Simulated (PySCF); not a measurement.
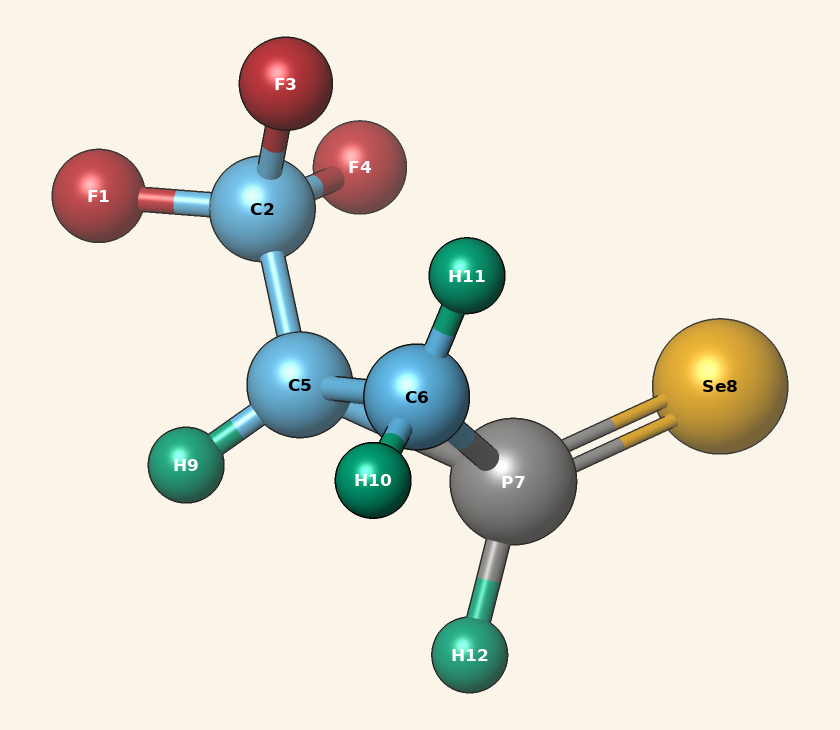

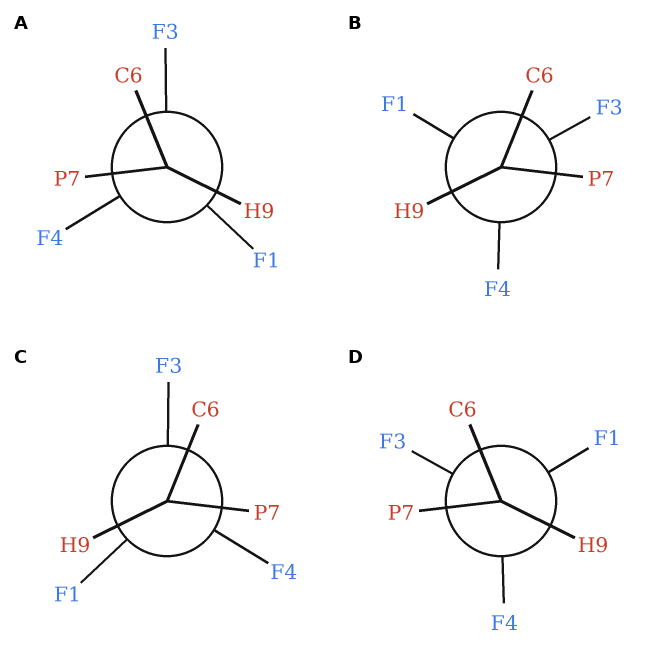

Distant atoms are faded towards the background colour. Bonds that would overlap in a projection are set slightly apart. Geometry: an image of a reaction path computed with GFN2-xTB, not a minimum.

**Which Newman projection shows the view along C5–C2, with C5 in front?**

C. The torsion angle P7–C5–C2–F1 is 144°, anticlinal.

Timing: the PBE0/pcSseg-1 NMR shielding run behind this (12 atoms in its input) took 44 s (wall time) on one thread of Arm Neoverse N1, with a peak memory of 0.91 GiB. The host was shared with other jobs.
